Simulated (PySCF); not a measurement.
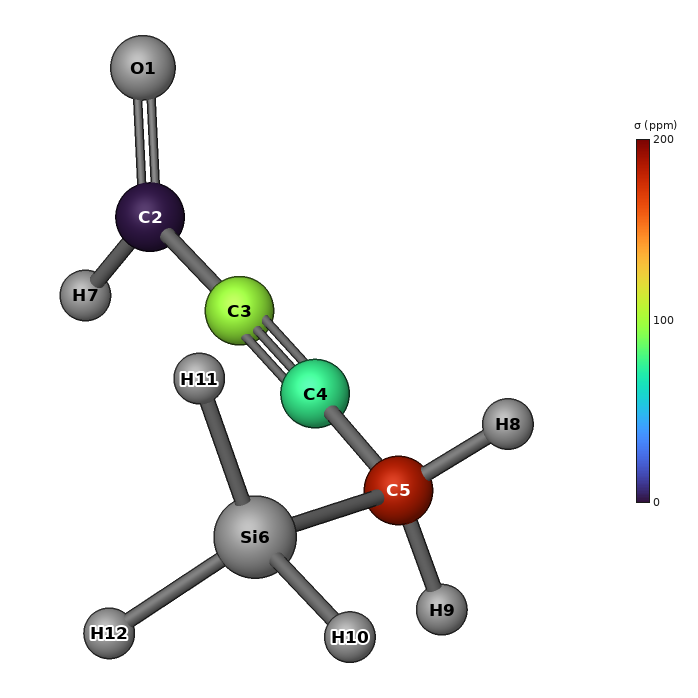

Atoms are coloured by their isotropic NMR shieldings (C only, the others grey). Computed geometry: PBE0-D3(BJ)/def2-SVP optimisation. No frequency run is at hand to confirm it as a minimum. Level of theory: GIAO PBE0/pcSseg-1 NMR shielding, non-relativistic, IEF-PCM chloroform (PySCF 2.14.0).

List the isotropic NMR shieldings of the C atoms.

```csv
atom,σ (ppm)
C2,2.3
C3,98.6
C4,77.1
C5,183.5
```

Run time: the PBE0/pcSseg-1 NMR shielding run behind this (12 atoms in its input) took 19 s (wall time) on one thread of Arm Neoverse N1, with a peak memory of 0.79 GiB. The host was shared with other jobs.
